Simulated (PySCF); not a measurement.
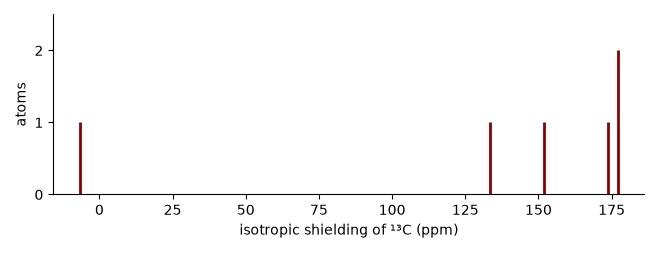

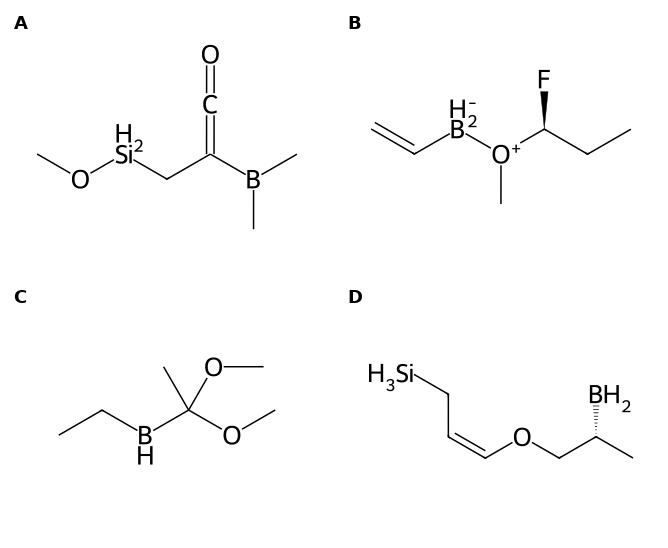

The sticks are computed shieldings of one of the molecules, for one fixed geometry (GFN2-xTB) with near-equal lines merged to their mean. Low shielding means a high chemical shift. Method: GIAO PBE0/pcSseg-1 NMR shielding, non-relativistic, gas phase (PySCF 2.14.0).

### Match the spectrum to a structure.

A, `CO[SiH2]CC(=C=O)B(C)C`. Its 6 C atoms give lines at −6.6, 133.5, 152.0, 173.6, 177.0 (2 atoms) ppm.

The geometry is semi-empirical. Around B, Si such bond lengths and angles can be off by a tenth of an ångström or more and by several degrees, and values that hang on the shape move with them.

Run times: 4 timed runs behind this (PBE0/pcSseg-1 NMR shielding; inputs of 23 to 24 atoms) took 88 s to 2.2 min of wall time each, on one thread of Arm Neoverse N1. The hosts were shared, so the times are rough.
